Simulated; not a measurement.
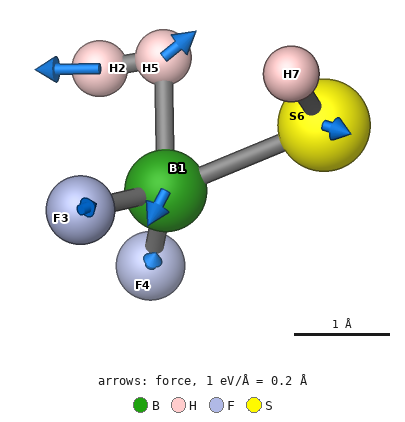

Starting geometry of BH3SF2 (started from a transition state, displaced along its imaginary mode) with the computed forces as blue arrows. Style: ball-and-stick. Shown from a free direction.

Computed with an electronic-structure code, RKS PBE0-D4/def2-TZVP. (force threshold 0.005 eV/Å; at most 200 steps)

Question: What follows when this structure is relaxed?

Answer: It isn't relaxed: the largest force vector, on H2, is 3.62 eV/Å. The final displacements follow the starting forces only in part (cosine between the two patterns 0.39). After 13 accepted moves (16 points after the start) the energy has fallen by 28.3 kcal/mol. Largest force component: 3.4 eV/Å at the start, 0.0017 eV/Å at the end. The line search rejected the trial steps at points 8, 12, 15 of the run, counted from 0. The forces were under the threshold at step 10 (counted from 0), but the run went on from there. The largest move after the best rigid fit is that of H5, 1.20 Å. Largest moves by element: H 1.20 Å, B 0.55 Å, S 0.49 Å, F 0.43 Å. Among the contacts that change: B1–H5 1.461 → 3.054 Å, H5–S6 1.978 → 3.555 Å, B1–H2 1.580 → 3.122 Å, B1–F3 1.367 → 1.319 Å. Bonds break: B1–H5 (1.46 → 3.05 Å). Bond angles that change, for instance: F3–B1–F4 115.5° → 118.3°.

Timing: the PBE0-D4/def2-TZVP run behind this (7 atoms in its input) needed 56 s of wall time on 2 threads of AMD EPYC 7R43. The command was `dft run in.yaml --threads 2 --pin off --events-out ev --progress --plain --max-ram 4352MiB`. The host was shared with other jobs. The program was a development build.
